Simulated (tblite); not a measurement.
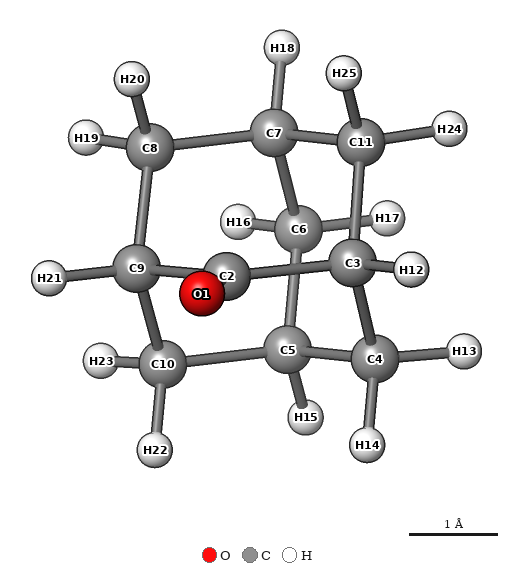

C10H14O, before the relaxation. Style: ball-and-stick. Shown at a tilt.

Computed with tblite 0.8.0, GFN2-xTB geometry optimisation, gas phase.

```xyz
25

O    -0.2202   -2.0880    2.1540
C    -0.1406   -1.2302    1.2655
C     1.0997   -0.3531    1.1107
C     1.6469   -0.5958   -0.3080
C     0.5724   -0.2917   -1.3532
C     0.1233    1.1751   -1.2208
C    -0.4498    1.4250    0.1821
C    -1.6544    0.4975    0.4141
C    -1.2314   -0.9770    0.2586
C    -0.6423   -1.2176   -1.1299
C     0.6221    1.1042    1.2430
H     1.8296   -0.5994    1.8740
H     2.5284    0.0220   -0.4589
H     1.9697   -1.6498   -0.3979
H     0.9813   -0.4494   -2.3603
H    -0.6275    1.4142   -1.9673
H     0.9816    1.8471   -1.3900
H    -0.7667    2.4616    0.2803
H    -2.4529    0.7330   -0.3052
H    -2.0693    0.6641    1.4180
H    -2.0830   -1.6396    0.4474
H    -0.3251   -2.2607   -1.2301
H    -1.3910   -1.0262   -1.8919
H     1.4719    1.7773    1.1237
H     0.2164    1.2814    2.2513
```

Where does the relaxation end?

Answer. Over 21 geometry steps the energy falls by 0.099 eV. H19 moves most after the best rigid fit: 0.038 Å. Largest moves by element: H 0.038 Å, C 0.033 Å, O 0.006 Å. Near-neighbour distances that change, for instance: O1–C2 1.238 → 1.205 Å, C2–C3 1.527 → 1.511 Å, C4–H14 1.106 → 1.092 Å, C3–H12 1.084 → 1.094 Å. Bond angles that change, for instance: C3–C2–C9 115.1° → 112.0°, O1–C2–C3 121.5° → 124.0°, C2–C3–C11 106.4° → 108.6°. The run took 0.12 s on 2 threads of AMD EPYC 9R45 96-Core Processor (shared host).

History of the run:

| step | E − E(0), eV |
| --- | --- |
| 0 | 0.0000 |
| 1 | -0.0309 |
| 2 | -0.0809 |
| 3 | -0.0865 |
| 4 | -0.0937 |
| 5 | -0.0951 |
| 6 | -0.0961 |
| 7 | -0.0968 |
| 8 | -0.0974 |
| 9 | -0.0977 |
| 10 | -0.0978 |
| 11 | -0.0979 |
| 12 | -0.0981 |
| 13 | -0.0982 |
| 14 | -0.0984 |
| 15 | -0.0985 |
| 16 | -0.0986 |
| 17 | -0.0986 |
| 18 | -0.0986 |
| 19 | -0.0986 |
| 20 | -0.0987 |
| 21 | -0.0987 |

The structure at the end:

```xyz
25

O    -0.2257   -2.0862    2.1516
C    -0.1359   -1.2483    1.2898
C     1.0684   -0.3561    1.1015
C     1.6369   -0.5949   -0.3016
C     0.5662   -0.2834   -1.3452
C     0.1267    1.1747   -1.2123
C    -0.4450    1.4085    0.1860
C    -1.6487    0.4954    0.4087
C    -1.2138   -0.9675    0.2696
C    -0.6335   -1.2037   -1.1294
C     0.6216    1.1037    1.2357
H     1.8183   -0.5960    1.8616
H     2.5092    0.0454   -0.4520
H     1.9624   -1.6333   -0.3961
H     0.9767   -0.4521   -2.3470
H    -0.6296    1.4049   -1.9661
H     0.9794    1.8363   -1.3808
H    -0.7600    2.4534    0.2821
H    -2.4286    0.7119   -0.3251
H    -2.0677    0.6624    1.4036
H    -2.0625   -1.6356    0.4469
H    -0.3290   -2.2479   -1.2312
H    -1.4034   -1.0039   -1.8786
H     1.4846    1.7597    1.0998
H     0.2221    1.2767    2.2375
```
